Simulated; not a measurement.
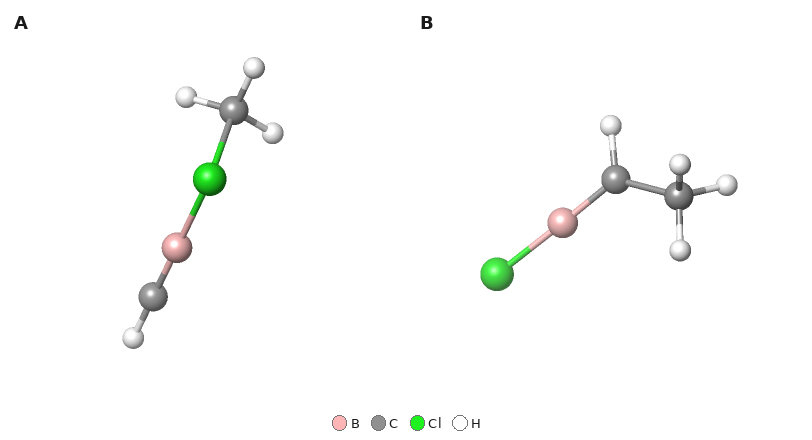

2 stationary structures of one formula. Geometries: PBE0-D4/def2-TZVP. Electronic energies: RHF-CCSD(T) (frozen core)/def2-TZVPP, without zero-point energy. No frequency run is at hand to confirm each as a minimum. Each is one conformer, not always the lowest.

> Rank them by energy, lowest first.

B is lowest (Cs); A lies 389.4 kJ/mol above it (Cs).

Give E(B) − E(A) in kJ/mol at these levels too: r2SCAN-D4/def2-TZVPP; PBE-D4/def2-TZVPP; B3LYP-D4/def2-TZVPP; ωB97M-V/def2-TZVPP; RHF-CCSD(T) (frozen core)/def2-TZVPP; PBE0-D4/def2-TZVPP; PBE0-D4/def2-TZVP.

```json
{"level": "r2SCAN-D4/def2-TZVPP", "E(B) − E(A) (kJ/mol)": "−388.7"}
{"level": "PBE-D4/def2-TZVPP", "E(B) − E(A) (kJ/mol)": "−371.0"}
{"level": "B3LYP-D4/def2-TZVPP", "E(B) − E(A) (kJ/mol)": "−389.0"}
{"level": "ωB97M-V/def2-TZVPP", "E(B) − E(A) (kJ/mol)": "−401.1"}
{"level": "RHF-CCSD(T) (frozen core)/def2-TZVPP", "E(B) − E(A) (kJ/mol)": "−389.4"}
{"level": "PBE0-D4/def2-TZVPP", "E(B) − E(A) (kJ/mol)": "−396.7"}
{"level": "PBE0-D4/def2-TZVP", "E(B) − E(A) (kJ/mol)": "−397.3"}
```

Timing: 14 timed runs behind this (inputs of 8 atoms) took 0.9 to 44 s of wall time each (median 1.5 s), on 2 threads of AMD EPYC 9R45. Among them: PBE-D4/def2-TZVPP (2 runs), 0.9 s each; PBE0-D4/def2-TZVP (2 runs), 13 to 44 s each. This isn't a like-for-like benchmark. The hosts were shared, so the times are rough. The program was a development build.
